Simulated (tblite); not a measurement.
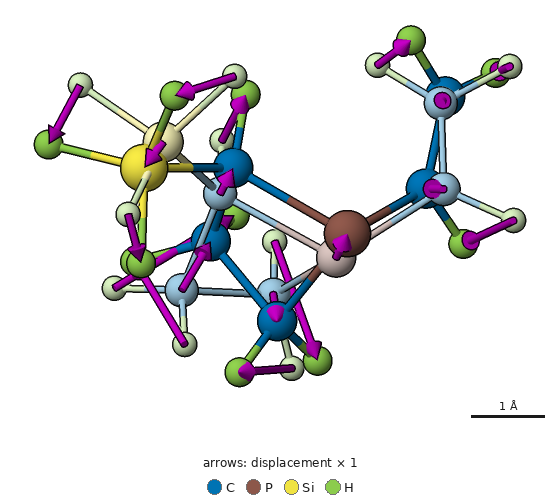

A relaxation of C₅H₁₁PSi. The starting structure is drawn faded, the final one solid; purple arrows show the displacements, at their true length. The two geometries are superimposed by the best rigid fit.

A ball-and-stick model, seen from a free direction.

The calculation used GFN2-xTB geometry optimisation, gas phase in tblite 0.8.0. 

**What did the optimiser do to the structure, and how much energy did it gain?**

An H atom moves most after the best rigid fit: 2.13 Å. Largest moves by element: H 2.13 Å, C 0.97 Å, P 0.52 Å, Si 0.46 Å. Some distances before and after: C–Si 1.851 → 1.900 Å, C–P 1.797 → 1.825 Å, C–H 1.117 → 1.090 Å, C–P 1.859 → 1.885 Å. Bond angles that change, for instance: C–P–C 116.3° → 99.4°, C–P–C 113.0° → 97.5°, C–C–C 85.0° → 96.8°. Among other motions, torsion angles change about C–C by about 70°, C–C by about 70°, C–P by about 65°. Over 163 geometry steps the energy falls by 1.125 eV.

The GFN2-xTB geometry optimisation behind this (18 atoms in its input) took 2 s on one thread of Arm Neoverse N1, with a peak memory of 0.18 GiB. The host was shared, so the time is rough.
